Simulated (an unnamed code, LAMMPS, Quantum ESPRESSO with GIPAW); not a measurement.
# Reading the 11B spectrum of a model borate glass

The model is a borate glass of 43 atoms, B16K2O25, relaxed by DFT. Its 11B parameters were calculated by GIPAW (PBE, shifts against BF3·OEt2), field gradients by PAW.

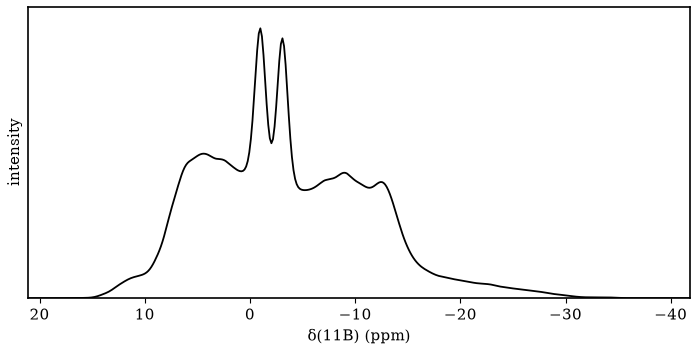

Simulated spectrum: 11B fast MAS, 7.05 T (96.3 MHz), central transition to second order, lines broadened by 1.2 ppm; rigid lattice, with dipolar and J couplings and satellite transitions left out. Well-separated maxima, weaker and overlapping ones left out (ppm: height): 4.4: 0.54, -1.0: 1.00, -3.1: 0.96, -8.9: 0.46.

```
line  δ_iso (ppm)  span on the shift scale (ppm)  |C_Q| (MHz)   η_Q
   1         16.4                           25.6         2.74  0.33
   2         16.0                           39.6         2.54  0.48
   3         14.9                           19.8         2.42  0.38
   4         14.0                           12.9         2.56  0.12
   5         13.7                           12.9         2.55  0.05
   6         13.3                           33.1         2.30  0.46
   7         12.9                           11.0         2.48  0.07
   8         12.8                           20.8         2.55  0.12
   9         11.7                           10.2         2.38  0.19
  10         11.5                           36.3         2.38  0.35
  11         11.2                           15.0         2.42  0.08
  12         10.3                           41.3         2.24  0.50
  13          9.6                           19.3         2.21  0.22
  14          8.2                           30.4         2.13  0.39
  15         -0.8                            7.0         0.23  0.36
  16         -2.9                            4.6         0.20  0.93
```

Q: Sort the B atoms by their surroundings.

In the model: B[3]: lines 1, 2, 3, 4, 5, 6, 7, 8, 9, 10, 11, 12, 13, 14; B[4]: lines 15, 16. The classes stand apart in shift or in quadrupolar coupling.

```
atom  surroundings   further  mean bond (Å)  bridge angle (°)  δ_iso (ppm)
  B6          B[3]  next 3 B          1.377               131         16.4
  B5          B[3]  next 3 B          1.381               124         16.0
 B15          B[3]  next 3 B          1.378               130         14.9
 B13          B[3]  next 3 B          1.375               133         14.0
 B14          B[3]  next 3 B          1.374               126         13.7
 B16          B[3]  next 3 B          1.376               134         13.3
  B8          B[3]  next 3 B          1.377               137         12.9
  B1          B[3]  next 3 B          1.374               137         12.8
 B11          B[3]  next 3 B          1.372               141         11.7
 B10          B[3]  next 3 B          1.377               136         11.5
  B4          B[3]  next 3 B          1.378               133         11.2
  B7          B[3]  next 3 B          1.377               140         10.3
  B3          B[3]  next 3 B          1.374               143          9.6
  B2          B[3]  next 3 B          1.375               141          8.2
  B9          B[4]  next 4 B          1.479               127         -0.8
 B12          B[4]  next 4 B          1.480               138         -2.9
```

Higher coordination shields B: the mean shift drops by 14 ppm for each further neighbour. Planar BO3 has the far larger coupling (P_Q 2.5 against 0.2 MHz), which broadens its line and pulls it towards the narrow BO4 line, the more so the weaker the magnet. Over the 14 sites of class B[3], δ_iso falls with the mean bridging angle, by 0.33 ppm for each degree (correlation -0.79). The shares of structural units belong to this one small cell, cooled at 100 K/ps, and are not those of a real glass; strain and the lack of motion tend to raise C_Q of tetrahedral and modifier sites. The response used a single k-point, (¼, ¼, ¼). In tests on three oxide cells of about 25 atoms that left errors of 1 to 3.5 ppm on Si and Al, under 1 ppm on B, Li and H and 5 to 12 ppm on O (r.m.s., against a shifted 2×2×2 mesh); other nuclei were not tested. Spans missed by up to 10 ppm on Si and Al and by tens of ppm on O, so none are given for anions. The reference line of 11B has a scatter of 0.19 ppm.

Measured cost of this study's runs, whether or not they are used above (PBE, K2B16O25, 43 atoms), on shared hosts:

| program | run | k-mesh | cutoff | hardware | wall time |
| --- | --- | --- | --- | --- | --- |
| unnamed code | SCF and fields at the nuclei | 2×2×2 | 420 eV | 4 threads of Arm Neoverse V1 | 27 s |

Each time is that of one step. Some steps read the files of earlier runs, which need not all be listed here.

[Logs are printed without paths, hosts, clocks, repeated set-up lines and the standing remarks that a program may print on its own settings, such as how far it seeks lower states.]

[Hosts, paths, dates, database ids (printed as entryN), source tags and the programs' standing remarks are cut or masked in the printed files.]

[Where a shifted k mesh is named, it is that of the shielding runs; field gradients and relaxations by the unnamed code can have run on the unshifted mesh.]

[This study's Quantum ESPRESSO runs used a patched development version (8.0dev).]
